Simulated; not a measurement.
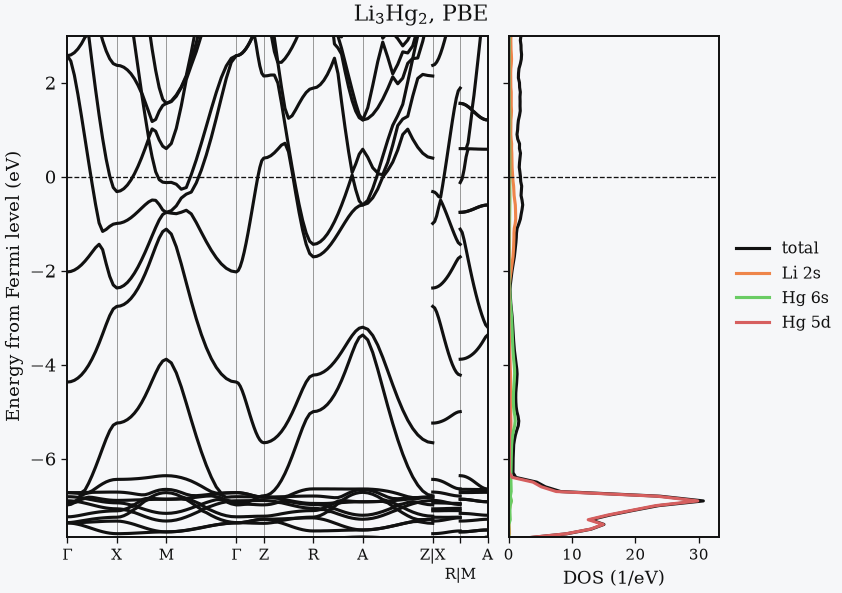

Band structure and density of states. Energies are counted from the Fermi level. The partial curves are projected on Löwdin-orthogonalised atomic shells; they sum to less than the total at higher energies, where shells without a projector contribute.

Calculation on Li$_{3}$Hg$_{2}$, space group P4/mmm (No. 123), 5 atoms in the cell.

Method: DFT PBE, scalar-relativistic, plane waves, PAW, no spin polarisation, 10×10×6 k mesh, 420 eV cutoff, Gaussian smearing of 0.1 eV.

### Is there a gap at the Fermi level?

A metal: 3 bands cross the Fermi level along this path.

### Where is the centre of the Hg 5d band?

Over the range shown, the centre of the Hg 5d weight lies 7.0 eV below the Fermi level, and the shell is essentially full.

The structure is an invented one, so it need not be a known or stable phase. Spin-orbit coupling is left out, which matters for Hg.

The PBE single point behind this (5 atoms in its input) needed 99 s of wall time on one thread of Arm Neoverse V1, with a peak memory of 0.57 GiB. The host was shared with other jobs. The program was a development build.
